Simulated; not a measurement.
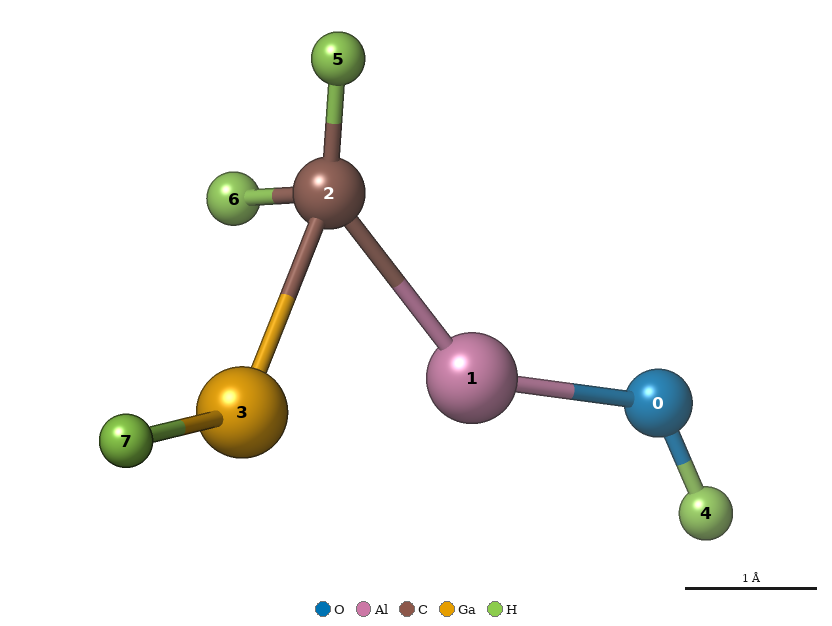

The structure as it stands in the input. Atoms are numbered from 0, in the order of the input.

The calculation was set up as follows.

```yaml
crystal:
  periodic: [false, false, false]
  atoms:
    - {symbol: O, position_ang: [-1.090515, 1.761911, -1.519894]}
    - {symbol: Al, position_ang: [-0.572653, 0.559353, -0.447141]}
    - {symbol: C, position_ang: [1.059018, -0.044218, 0.373668]}
    - {symbol: Ga, position_ang: [-0.287639, -1.538910, 0.705456]}
    - {symbol: H, position_ang: [-2.000092, 1.886947, -1.786753]}
    - {symbol: H, position_ang: [2.134360, -0.072681, 0.197348]}
    - {symbol: H, position_ang: [0.870865, 0.488834, 1.338133]}
    - {symbol: H, position_ang: [-0.113355, -3.041245, 1.139183]}
basis:
  gaussian: {orbitals: def2-SVP}
magnetization: {spin_polarized: true, initial_magnetization: 0}
hamiltonian: {xc: {name: BLYP}, dispersion: d4}
md: {timestep: 2 fs, n_steps: 50, ensemble: nvt_langevin, temperature: 1500, initial_velocities: maxwell_boltzmann, friction: 0.01, seed: 916}
```

It was started with:

```sh
dft run in.yaml --threads 2 --pin off --events-out ev --progress --plain --max-ram 4352MiB
```

Output (its end):

```
mean field -62112.75600210 eV, -2282.6016815389 hartree, gradient 1.9e-5 eV, S^2 0.000000; 3 other end points of the search recorded, 0 dependent functions left out
the calculation of the forces begins
reference -62112.75634947 eV, -2282.6016943047 hartree; 31, 31 occupied and 67, 67 virtual orbitals, 1081 factors
md step    50: t =   100.00 fs  T =   886.9 K  F+E_penalty+E_count = -62113.10458460 eV  E_kin = 0.917108 eV  (58 SCF iters, 9 dispersion substeps)
Total energy: -62113.10493198 eV, -2282.6145044755 hartree
Atom 0 at    -1.527444     1.211579    -1.199562 Å, force    -0.300866     0.327697     0.300817 eV/Å
Atom 1 at    -0.418312     0.835124     0.116852 Å, force     0.349940    -0.710606    -1.298464 eV/Å
Atom 2 at     1.424805    -0.133349    -0.141938 Å, force     0.372039     0.751422     0.567487 eV/Å
Atom 3 at    -0.172206    -1.632097     0.504628 Å, force     0.826076     0.475296     0.342929 eV/Å
Atom 4 at    -2.466851     1.487724    -1.369906 Å, force     1.066555    -0.320689     0.402696 eV/Å
Atom 5 at     2.135891    -0.348022    -1.094329 Å, force    -1.128947     0.710480     1.970492 eV/Å
Atom 6 at     2.023903     0.248432     0.886360 Å, force    -1.059172    -1.207192    -2.213318 eV/Å
Atom 7 at     0.030394    -3.213348     0.275443 Å, force    -0.125624    -0.026407    -0.072639 eV/Å
Dipole moment:    -0.269469     0.169275     0.144523 e Å
```

The calculation finished and met its thresholds.

Cost: the calculation behind this (8 atoms in its input) took 2.1 min of wall time on 2 threads of Arm Neoverse V2. The host was shared, so the time is rough. The program was a development build.
